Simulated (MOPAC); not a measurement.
## Frequency calculation, with input and output: C3H6F2O (part 1 of 3)

System: C3H6F2O.
Method: PM3, closed shell (MOPAC 23.2.5).

The geometry was optimised with PM3.

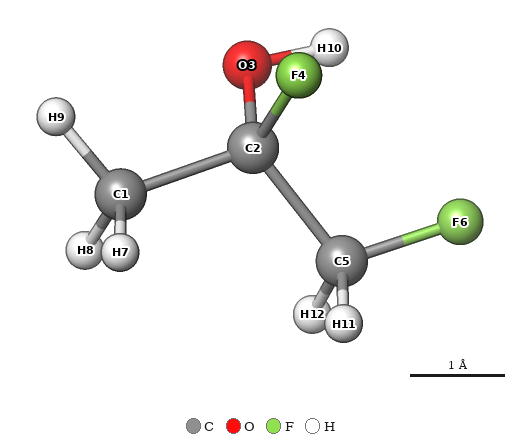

Figure 1. The structure as given in the input (ball-and-stick view, seen at a tilt; atoms are numbered from 1 in the order of the input).

The input (mol.mop)
```
PM3 THERMO(298,398,100) FORCE AUX(PRECISION=9) THREADS=1
C3H6F2O charge 0

C     -1.046952 +1    -0.708994 +1    -0.655488 +1
C     -0.226743 +1     0.086700 +1     0.369836 +1
O     -0.789250 +1     1.361108 +1     0.494986 +1
F     -0.345298 +1    -0.424796 +1     1.629513 +1
C      1.279841 +1     0.111161 +1    -0.054347 +1
F      2.027145 +1     0.766353 +1     0.867684 +1
H     -0.695733 +1    -1.746894 +1    -0.708733 +1
H     -0.957421 +1    -0.263289 +1    -1.653618 +1
H     -2.112089 +1    -0.728197 +1    -0.391010 +1
H     -0.202699 +1     1.912471 +1     0.997625 +1
H      1.680710 +1    -0.911277 +1    -0.139032 +1
H      1.406363 +1     0.630553 +1    -1.017766 +1
```

Machine: 1 thread of Arm Neoverse N1, 16 GiB of memory available, shared host.

Launch command:
```bash
mopac mol.mop
```

Log
```
MOPAC v23.2.5
PM3 CALCULATION RESULTS

 *  PM3        - The PM3 Hamiltonian to be used
 *  FORCE      - FORCE CALCULATION SPECIFIED
 *  THREADS=1  - MULTI-THREADING NOT USED
 *  AUX        - OUTPUT AUXILIARY INFORMATION
 *  THERMO     - THERMODYNAMIC QUANTITIES TO BE CALCULATED
PM3 THERMO(298,398,100) FORCE AUX(PRECISION=9) THREADS=1
 C3H6F2O charge 0

   ATOM   CHEMICAL          X               Y               Z
  NUMBER   SYMBOL      (ANGSTROMS)     (ANGSTROMS)     (ANGSTROMS)

     1       C         -1.04695200  *  -0.70899400  *  -0.65548800  *
     2       C         -0.22674300  *   0.08670000  *   0.36983600  *
     3       O         -0.78925000  *   1.36110800  *   0.49498600  *
     4       F         -0.34529800  *  -0.42479600  *   1.62951300  *
     5       C          1.27984100  *   0.11116100  *  -0.05434700  *
     6       F          2.02714500  *   0.76635300  *   0.86768400  *
     7       H         -0.69573300  *  -1.74689400  *  -0.70873300  *
     8       H         -0.95742100  *  -0.26328900  *  -1.65361800  *
     9       H         -2.11208900  *  -0.72819700  *  -0.39101000  *
    10       H         -0.20269900  *   1.91247100  *   0.99762500  *
    11       H          1.68071000  *  -0.91127700  *  -0.13903200  *
    12       H          1.40636300  *   0.63055300  *  -1.01776600  *

          CARTESIAN COORDINATES

    NO.       ATOM           X           Y           Z

     1         C         -1.0470     -0.7090     -0.6555
     2         C         -0.2267      0.0867      0.3698
     3         O         -0.7893      1.3611      0.4950
     4         F         -0.3453     -0.4248      1.6295
     5         C          1.2798      0.1112     -0.0543
     6         F          2.0271      0.7664      0.8677
     7         H         -0.6957     -1.7469     -0.7087
     8         H         -0.9574     -0.2633     -1.6536
     9         H         -2.1121     -0.7282     -0.3910
    10         H         -0.2027      1.9125      0.9976
    11         H          1.6807     -0.9113     -0.1390
    12         H          1.4064      0.6306     -1.0178

           Empirical Formula: C3 H6 O F2  =    12 atoms

      MOLECULAR POINT GROUP   :   C1

      RHF CALCULATION, NO. OF DOUBLY OCCUPIED LEVELS = 19

          HEAT OF FORMATION =    -159.508577 KCALS/MOLE

          CARTESIAN COORDINATE DERIVATIVES

   NUMBER  ATOM         X            Y            Z

     1       C      0.005578    -0.001263    -0.003014
     2       C      0.000721    -0.001113     0.001099
     3       O      0.002869     0.002847    -0.000400
     4       F     -0.006749    -0.000741     0.001188
     5       C     -0.000559    -0.002468    -0.005346
     6       F      0.004317    -0.005783    -0.000619
     7       H      0.000703    -0.009338    -0.002132
     8       H     -0.012480    -0.000021     0.002437
     9       H      0.002613     0.007205    -0.001340
    10       H      0.003948     0.005656    -0.000182
    11       H      0.001313     0.005099    -0.001614
    12       H     -0.002274    -0.000079     0.009922

 DIPOLE           X         Y         Z       TOTAL
 POINT-CHG.    -1.569    -0.352    -1.276     2.053
 HYBRID         0.190    -0.199    -0.409     0.493
 SUM           -1.380    -0.551    -1.685     2.246

          GRADIENT NORM =   0.02631

          MOLECULAR WEIGHT =   96.08

          ROTATIONAL CONSTANTS IN CM(-1)

          A =    0.16637046   B =    0.09055835   C =    0.08563878

           PRINCIPAL MOMENTS OF INERTIA IN UNITS OF 10**(-40)*GRAM-CM**2

          A =      168.2555   B =      309.1129   C =      326.8701

          ORIENTATION OF MOLECULE IN FORCE CALCULATION

    NO.       ATOM         X         Y         Z

     1          C      -1.9168    0.1660    0.1949
     2          C      -0.3815    0.1660    0.1949
     3          O       0.0620    1.4925    0.1949
     4          F       0.1313   -0.3277    1.3592
     5          C       0.1527   -0.6680   -1.0172
     6          F       1.5073   -0.7214   -1.0029
     7          H      -2.3027   -0.8561    0.2939
     8          H      -2.3046    0.5918   -0.7386
     9          H      -2.3192    0.7588    1.0265
    10          H       0.9968    1.5083    0.0317
    11          H      -0.2195   -1.7039   -0.9758
    12          H      -0.1539   -0.2110   -1.9717

    FIRST DERIVATIVES WILL BE USED IN THE CALCULATION OF SECOND DERIVATIVES

          ESTIMATED TIME TO COMPLETE CALCULATION =        0.56 SECONDS

    FOR POINT-GROUP C1   THERE ARE   1 UNIQUE SYMMETRY FUNCTIONS.

 STEP:   1 TIME =     0.01 SECS, INTEGRAL =      0.01 TIME LEFT: 172799.98
 STEP:   2 TIME =     0.01 SECS, INTEGRAL =      0.02 TIME LEFT: 172799.98
 STEP:   3 TIME =     0.00 SECS, INTEGRAL =      0.02 TIME LEFT: 172799.98
 STEP:   4 TIME =     0.00 SECS, INTEGRAL =      0.02 TIME LEFT: 172799.98
 STEP:   5 TIME =     0.00 SECS, INTEGRAL =      0.02 TIME LEFT: 172799.98
 STEP:   6 TIME =     0.00 SECS, INTEGRAL =      0.02 TIME LEFT: 172799.98
 STEP:   7 TIME =     0.01 SECS, INTEGRAL =      0.02 TIME LEFT: 172799.97
 STEP:   8 TIME =     0.01 SECS, INTEGRAL =      0.03 TIME LEFT: 172799.96
 STEP:   9 TIME =     0.00 SECS, INTEGRAL =      0.03 TIME LEFT: 172799.96
 STEP:  10 TIME =     0.00 SECS, INTEGRAL =      0.03 TIME LEFT: 172799.96
 STEP:  11 TIME =     0.00 SECS, INTEGRAL =      0.03 TIME LEFT: 172799.96
 STEP:  12 TIME =     0.01 SECS, INTEGRAL =      0.04 TIME LEFT: 172799.95
 STEP:  13 TIME =     0.01 SECS, INTEGRAL =      0.05 TIME LEFT: 172799.95
 STEP:  14 TIME =     0.01 SECS, INTEGRAL =      0.05 TIME LEFT: 172799.94
 STEP:  15 TIME =     0.01 SECS, INTEGRAL =      0.06 TIME LEFT: 172799.93
 STEP:  16 TIME =     0.01 SECS, INTEGRAL =      0.07 TIME LEFT: 172799.92
 STEP:  17 TIME =     0.01 SECS, INTEGRAL =      0.08 TIME LEFT: 172799.91
 STEP:  18 TIME =     0.01 SECS, INTEGRAL =      0.09 TIME LEFT: 172799.91
 STEP:  19 TIME =     0.01 SECS, INTEGRAL =      0.09 TIME LEFT: 172799.90
 STEP:  20 TIME =     0.01 SECS, INTEGRAL =      0.10 TIME LEFT: 172799.89
 STEP:  21 TIME =     0.00 SECS, INTEGRAL =      0.10 TIME LEFT: 172799.89
 STEP:  22 TIME =     0.00 SECS, INTEGRAL =      0.10 TIME LEFT: 172799.89
 STEP:  23 TIME =     0.01 SECS, INTEGRAL =      0.11 TIME LEFT: 172799.88
 STEP:  24 TIME =     0.01 SECS, INTEGRAL =      0.12 TIME LEFT: 172799.88
 STEP:  25 TIME =     0.01 SECS, INTEGRAL =      0.12 TIME LEFT: 172799.87
 STEP:  26 TIME =     0.01 SECS, INTEGRAL =      0.13 TIME LEFT: 172799.86
 STEP:  27 TIME =     0.01 SECS, INTEGRAL =      0.14 TIME LEFT: 172799.85
 STEP:  28 TIME =     0.01 SECS, INTEGRAL =      0.15 TIME LEFT: 172799.84
 STEP:  29 TIME =     0.00 SECS, INTEGRAL =      0.15 TIME LEFT: 172799.84
 STEP:  30 TIME =     0.00 SECS, INTEGRAL =      0.15 TIME LEFT: 172799.84
 STEP:  31 TIME =     0.00 SECS, INTEGRAL =      0.15 TIME LEFT: 172799.84
 STEP:  32 TIME =     0.01 SECS, INTEGRAL =      0.16 TIME LEFT: 172799.84
 STEP:  33 TIME =     0.01 SECS, INTEGRAL =      0.16 TIME LEFT: 172799.83
 STEP:  34 TIME =     0.01 SECS, INTEGRAL =      0.17 TIME LEFT: 172799.82
 STEP:  35 TIME =     0.01 SECS, INTEGRAL =      0.18 TIME LEFT: 172799.81
 STEP:  36 TIME =     0.01 SECS, INTEGRAL =      0.19 TIME LEFT: 172799.80

(To convert to Hartree/Bohr^2, multiply by (10^(-21) x N x a0^2)/(4.184 x 627.51) =  0.0642)

           FORCE MATRIX IN MILLIDYNES/ANGSTROM

                  C  1       C  2       O  3       F  4       C  5       F  6
 ------------------------------------------------------------------------------
     C    1  14.351446
     C    2   3.645030  16.329982
     O    3   0.817248   5.368228  12.317018
     F    4   0.937622   7.751046   1.101365   9.613719
     C    5   0.527528   2.782983   0.795997   0.978844  16.340232
     F    6   0.074718   0.984251   0.044079   0.122204   8.667068   9.784655
     H    7   4.779722   0.469073   0.059937   0.039928   0.027208   0.006248
     H    8   4.795397   0.458281   0.043092   0.062397   0.028827   0.006311
     H    9   4.780914   0.498635   0.053479   0.037835   0.040842   0.011638
     H   10   0.100456   0.811100   8.223242   0.151831   0.086499   0.062657
     H   11   0.020569   0.429325   0.065523   0.034302   4.610735   0.462060
     H   12   0.018132   0.425368   0.023090   0.062055   4.603532   0.454426

                  H  7       H  8       H  9       H 10       H 11       H 12
 ------------------------------------------------------------------------------
     H    7   5.499953
     H    8   0.549756   5.507295
     H    9   0.561476   0.560900   5.517889
     H   10   0.014685   0.002359   0.003621   8.496751
     H   11   0.016524   0.001898   0.001369   0.007345   5.079687
     H   12   0.001896   0.014761   0.000935   0.007716   0.477460   5.059789

          HEAT OF FORMATION =    -159.508577 KCALS/MOLE

          ZERO POINT ENERGY      58.306 KCAL/MOL

           NORMAL COORDINATE ANALYSIS (Total motion = 1 Angstrom)

   Root No.       1         2         3         4         5         6         7         8

                 1 A       2 A       3 A       4 A       5 A       6 A       7 A       8 A

                 103.0     148.8     257.9     323.9     360.3     381.7     447.7     495.1

           1    0.0001    0.0001   -0.0208    0.0079    0.0037   -0.0046    0.0047   -0.0462
           2    0.0308    0.0019    0.0458   -0.0277    0.0456    0.0423    0.0331    0.0152
           3   -0.0190   -0.0021    0.0724    0.0069   -0.0240    0.0648   -0.0296    0.0114
           4    0.0001    0.0002   -0.0230    0.0071    0.0036    0.0040    0.0035   -0.0375
           5   -0.0172   -0.0015   -0.0175   -0.0020    0.0039   -0.0091   -0.0482   -0.0451
           6    0.0105    0.0010   -0.0228    0.0180    0.0031   -0.0051    0.0377   -0.0407
           7    0.0376    0.0066    0.0053    0.0132   -0.0678   -0.0534   -0.0329    0.0097
           8   -0.0301   -0.0038   -0.0258   -0.0015    0.0265    0.0081   -0.0399   -0.0674
           9   -0.0123    0.0121   -0.0787   -0.0576    0.0164   -0.0091   -0.0295    0.0669
          10   -0.0346   -0.0061    0.0076   -0.0218    0.0470   -0.0623    0.0345    0.0211
          11   -0.0058   -0.0103   -0.0514    0.0084   -0.0230   -0.0069   -0.0005    0.0923
          12    0.0307    0.0002   -0.0485    0.0362   -0.0257    0.0233    0.0461   -0.0132
          13   -0.0034   -0.0001    0.0043   -0.0011    0.0036    0.0630   -0.0051    0.0128
          14   -0.0665    0.0042   -0.0052    0.0317   -0.0324    0.0046    0.0223   -0.0273
          15    0.0432   -0.0028   -0.0179   -0.0077    0.0254   -0.0059   -0.0087   -0.0481
          16    0.0032    0.0002    0.0105   -0.0040    0.0042    0.0663   -0.0064    0.0175
          17    0.0754    0.0101    0.0522   -0.0065   -0.0165   -0.0387    0.0102    0.0009
          18   -0.0486   -0.0076    0.0791   -0.0215   -0.0057   -0.0596   -0.0008   -0.0013
          19   -0.0329   -0.0032   -0.0601    0.0327   -0.0424   -0.0470   -0.0829   -0.0988
          20    0.0399    0.0327    0.0646   -0.0379    0.0641    0.0624    0.0661    0.0386
          21   -0.0555    0.3061    0.1066    0.0057   -0.0274    0.0947   -0.0566    0.0308
          22    0.0308    0.0031   -0.0664    0.0022    0.0480   -0.0494    0.1011   -0.0644
          23    0.0696   -0.2801    0.0588   -0.0396    0.0557    0.0640    0.0656    0.0407
          24   -0.0143   -0.1316    0.0981    0.0040   -0.0395    0.0949   -0.0579    0.0312
          25    0.0027   -0.0004    0.0669   -0.0112    0.0043    0.0810   -0.0042    0.0247
          26    0.0202    0.2538    0.0703   -0.0369    0.0715    0.0623    0.0719    0.0396
          27   -0.0103   -0.1818    0.0989    0.0037   -0.0418    0.0956   -0.0616    0.0305
          28    0.0431    0.0056    0.0310    0.1075   -0.0223   -0.0677   -0.0483    0.0304
          29   -0.0554   -0.0058   -0.0518   -0.0579    0.0651    0.0550   -0.0035   -0.0850
          30    0.0169    0.0061    0.0637    0.4670    0.2798   -0.0808   -0.1107    0.1783
          31    0.1053    0.0022    0.0328   -0.0303    0.0246    0.0493   -0.0302    0.0293
          32   -0.1012    0.0036   -0.0155    0.0404   -0.0384    0.0096    0.0289   -0.0334
          33    0.1570   -0.0034   -0.0443   -0.0667    0.1006   -0.0213   -0.1257   -0.0914
          34   -0.1176   -0.0033    0.0426    0.0112   -0.0292    0.0627    0.0206    0.0427
          35   -0.1785    0.0051   -0.0058    0.0956   -0.0991    0.0265    0.1328   -0.0041
          36    0.0265   -0.0015   -0.0295    0.0178    0.0058    0.0046    0.0332   -0.0464

   Root No.       9        10        11        12        13        14        15        16

                 9 A      10 A      11 A      12 A      13 A      14 A      15 A      16 A

                 622.2     873.4     927.3     975.7     986.2    1046.3    1124.6    1161.3

           1    0.1028    0.0472   -0.0031    0.0261    0.0400   -0.0030   -0.0392   -0.0312
           2    0.0025   -0.0105    0.0019    0.0649   -0.0204   -0.0038    0.0062    0.0052
           3    0.0065   -0.0210    0.0034    0.0102    0.0645   -0.0016    0.0203    0.0149
           4    0.0595    0.0054    0.0019   -0.0134   -0.0277    0.0039    0.0663    0.0515
           5   -0.0248   -0.0231    0.0054    0.0226    0.0010    0.0102   -0.0169   -0.0206
           6   -0.0401   -0.0412    0.0027    0.0070    0.0126   -0.0044   -0.0300   -0.0303
           7   -0.0330   -0.0142   -0.0086   -0.0205   -0.0018   -0.0036    0.0035    0.0068
           8    0.0047   -0.0562   -0.0322   -0.0490   -0.0068   -0.0122   -0.0106   -0.0057
           9    0.0176    0.0005   -0.0062    0.0003    0.0011   -0.0009   -0.0004   -0.0009
          10   -0.0356   -0.0132    0.0072   -0.0011   -0.0208    0.0037   -0.0052   -0.0022
          11    0.0133    0.0168   -0.0037    0.0036    0.0161   -0.0037    0.0020    0.0000
          12    0.0191   -0.0402    0.0265   -0.0079   -0.0386    0.0103   -0.0019    0.0018
          13   -0.0267   -0.0028    0.0041    0.0009    0.0011   -0.0004   -0.0039    0.0068
          14   -0.0387    0.0700    0.0879   -0.0052    0.0035   -0.0148   -0.0035    0.0189
          15   -0.0617    0.0983   -0.0650    0.0046    0.0073    0.0112   -0.0034    0.0283
          16   -0.0349   -0.0088   -0.0005    0.0026    0.0026   -0.0010    0.0185   -0.0397
          17    0.0182   -0.0035   -0.0166    0.0001   -0.0013    0.0192    0.0043   -0.0020
          18    0.0262   -0.0038    0.0116   -0.0028   -0.0031   -0.0128    0.0076   -0.0046
          19    0.0798   -0.0018   -0.0080    0.3896   -0.0837   -0.0253   -0.0301   -0.0216
          20    0.0142    0.0151    0.0030   -0.0823    0.0148    0.0048   -0.0032   -0.0022
          21    0.0352    0.0421   -0.0097   -0.0179   -0.0884    0.0033   -0.0306   -0.0234
          22    0.0630   -0.0436    0.0233   -0.0579    0.4160   -0.0014    0.0198    0.0075
          23    0.0186    0.0241    0.0031   -0.0914    0.0228    0.0043   -0.0182   -0.0161
          24    0.0315    0.0347   -0.0080   -0.0237   -0.0798    0.0022   -0.0173   -0.0114
          25    0.1720    0.2035   -0.0247   -0.2100   -0.1578    0.0124   -0.1615   -0.1056
          26    0.0157    0.0183    0.0032   -0.0847    0.0349   -0.0030   -0.0141   -0.0070
          27    0.0343    0.0395   -0.0086   -0.0057   -0.0774    0.0059   -0.0296   -0.0165
          28   -0.0326   -0.0133   -0.0080   -0.0201   -0.0003   -0.0028    0.0006    0.0032
          29    0.0979   -0.0162   -0.0365   -0.0269   -0.0535   -0.0124    0.1562    0.1679
          30    0.0382    0.0074   -0.0078    0.0002    0.0009    0.0009    0.0152    0.0136
          31   -0.0236   -0.0393    0.1112    0.0020    0.0068   -0.3811   -0.2097    0.2426
          32   -0.0410    0.0822    0.0610   -0.0054    0.0022    0.1168    0.0635   -0.0579
          33   -0.0679    0.1469    0.3135   -0.0234    0.0127    0.1356    0.0477   -0.0086
          34   -0.0212   -0.0558   -0.1173    0.0295    0.0302    0.3976   -0.2020    0.2333
          35   -0.0471    0.0842   -0.2741    0.0187   -0.0027   -0.1078    0.0338    0.0014
          36   -0.0686    0.1197   -0.1963    0.0077   -0.0034   -0.1492    0.0683   -0.0424

   Root No.      17        18        19        20        21        22        23        24

                17 A      18 A      19 A      20 A      21 A      22 A      23 A      24 A

                1335.0    1342.1    1381.0    1391.2    1402.0    1408.6    1498.2    1527.6
```

Cost: the MOPAC run behind this (12 atoms in its input) took 0.3 s on one thread of Arm Neoverse N1. The machine was shared with other jobs.
